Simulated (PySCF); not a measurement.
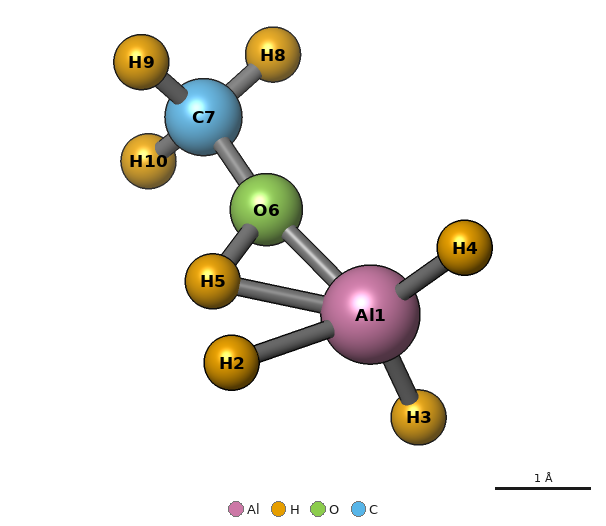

Figure made from data computed with PySCF.

The atoms are numbered. Geometry: start.

Estimate the angles H2–Al1–O6, H3–Al1–O6, H4–Al1–O6, H5–Al1–O6, Al1–H5–O6, Al1–O6–H5, Al1–O6–C7, H5–O6–C7, O6–C7–H8, O6–C7–H9, O6–C7–H10.

```json
{"angle": "H2–Al1–O6", "degrees": "82.2"}
{"angle": "H3–Al1–O6", "degrees": "112.5"}
{"angle": "H4–Al1–O6", "degrees": "112.6"}
{"angle": "H5–Al1–O6", "degrees": "42.8"}
{"angle": "Al1–H5–O6", "degrees": "70.0"}
{"angle": "Al1–O6–H5", "degrees": "67.2"}
{"angle": "Al1–O6–C7", "degrees": "168.7"}
{"angle": "H5–O6–C7", "degrees": "124.1"}
{"angle": "O6–C7–H8", "degrees": "108.9"}
{"angle": "O6–C7–H9", "degrees": "110.2"}
{"angle": "O6–C7–H10", "degrees": "110.1"}
```

The PBE0-D4/def2-SVP run behind this (10 atoms in its input) needed 74 s (wall time) on 4 threads of Arm Neoverse V1. The host was shared with other jobs, which can slow a run.
